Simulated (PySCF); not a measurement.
# H$_{4}$Sn, SMILES `[SnH4]`: electronic structure

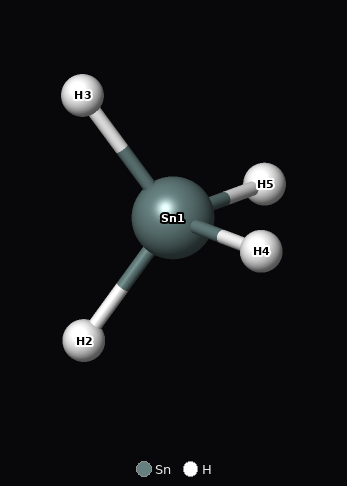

The molecule, with its atoms numbered as below. No frequency check shows the geometry to be a minimum.

Cartesian coordinates (Å):

```
Sn1     -0.0000    0.0000    0.0000
H2      -0.9460   -1.2436   -0.4929
H3      -0.9460    1.2436    0.4929
H4       0.9462   -0.4930    1.2435
H5       0.9462    0.4930   -1.2435
```

Part 1: Bonding charge

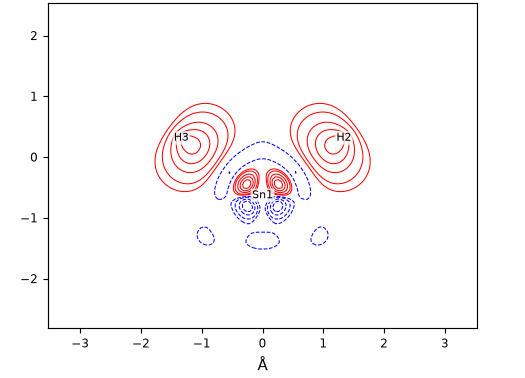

Deformation density (molecule less spherical, spin-averaged free atoms) in the plane of Sn1, H2 and H3; contours at ±0.05 to ±0.8 e/Å³; solid red lines: gain, dashed blue lines: loss.

PySCF calculation, HF/def2-SVP, gas phase; geometry: GFN2-xTB. Core potentials replace the inner electrons of Sn; spin–orbit coupling isn't included.

> Describe the bonding that the map shows.

Sn1–H2 and Sn1–H3: +0.19 e/Å³ at the bond critical point (bond length 1.64 Å, Mayer order 1.0). In all, 1.0 electrons gather in the regions of gain relative to the promolecule.

Part 2: Bond critical points

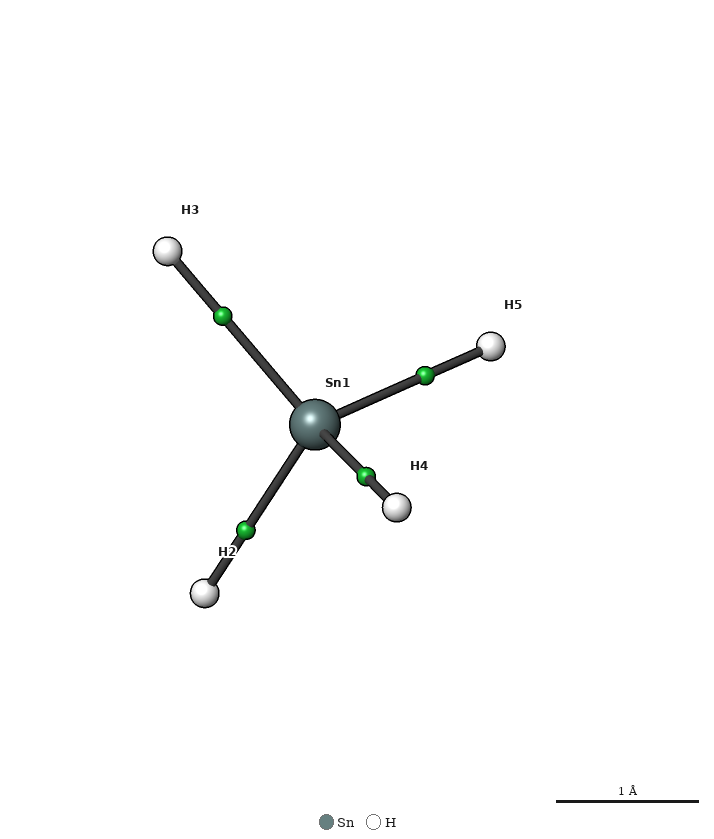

Molecular graph of the electron density (QTAIM): bond paths, bond critical points (green), ring points (magenta, if any); weak paths are dashed.

> How many critical points of each kind are there, and does the count close?

5 nuclei, 4 bond, 0 ring and 0 cage critical points: 5 − 4 + 0 − 0 = 1, as the Poincaré–Hopf relation requires.

> Tabulate density, Laplacian, ellipticity and energy density at the bond critical points (atomic units).

| bond | length (Å) | ρ (a.u.) | ∇²ρ (a.u.) | ε | H (a.u.) |
| --- | --- | --- | --- | --- | --- |
| Sn1–H2 (4 alike) | 1.638 | 0.122 | +0.23 | 0.00 | −0.056 |

> What kind of interaction is Sn1–H2?

Polar or intermediate (positive Laplacian, negative energy density H): ρ = 0.122, ∇²ρ = +0.23, H = −0.056 a.u.

Part 3: Electrostatic potential

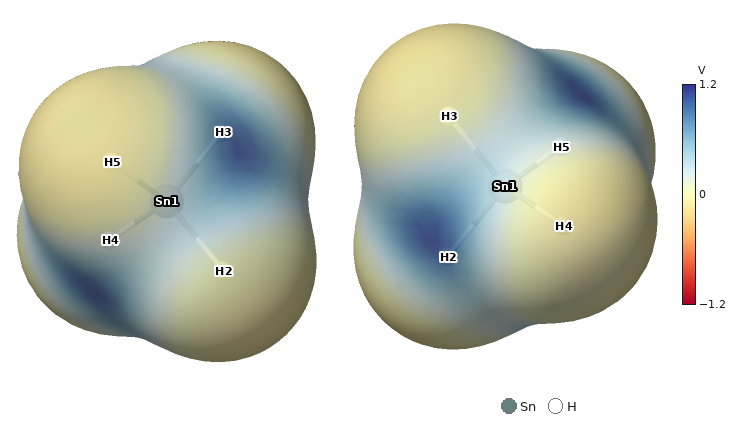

Electrostatic potential on the surface of electron density 0.001 a.u. (back view left, front view right).

> Where are the extremes of the potential on the surface?

Highest: 1.11 V, near Sn1 (2.16 Å), H5 (2.18 Å), H3 (2.20 Å) and H2 (2.32 Å), and at like points elsewhere. Lowest: −0.14 V, 1.5 Å from H4, and at like points elsewhere. The surface is sampled at points, so like sites can differ by a few per cent and only the strongest of them is named.

Part 4: In an electric field

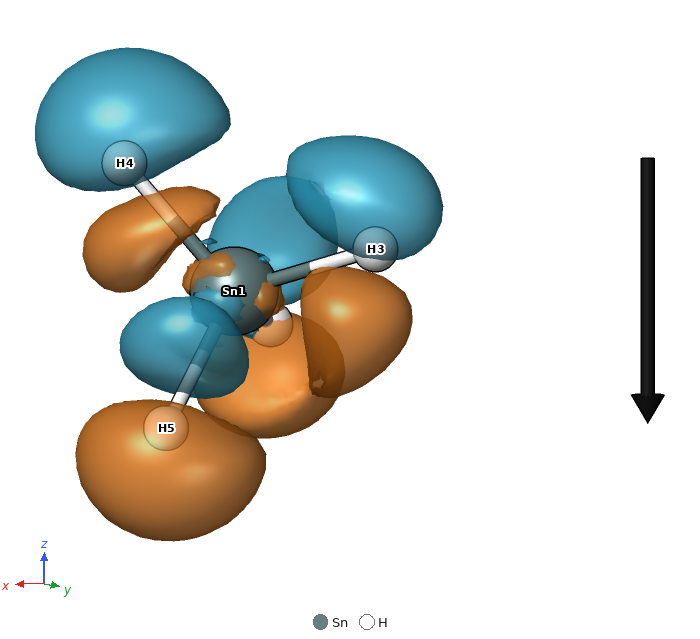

Change of the electron density in a uniform field of 0.21 V/Å along −z (arrow), surfaces at ±0.0015 e/Å³ (light blue: gain, orange: loss).

PySCF calculation, PBE0/def2-SVPD, gas phase; geometry: GFN2-xTB. Core potentials replace the inner electrons of Sn; spin–orbit coupling isn't included.

The field was applied in both directions; the picture shows the one opposite to the script's first.

> How large is the response?

The induced dipole is 0.42 D (along the field); α along this axis, from the fields in both directions, is 42 bohr³ (6.2 Å³).

The PySCF runs shown took 1.1 s and 7.3 s on 1 thread of Intel(R) Xeon(R) Platinum 8259CL CPU @ 2.50GHz (Skylake/Cascade Lake), on a shared host.
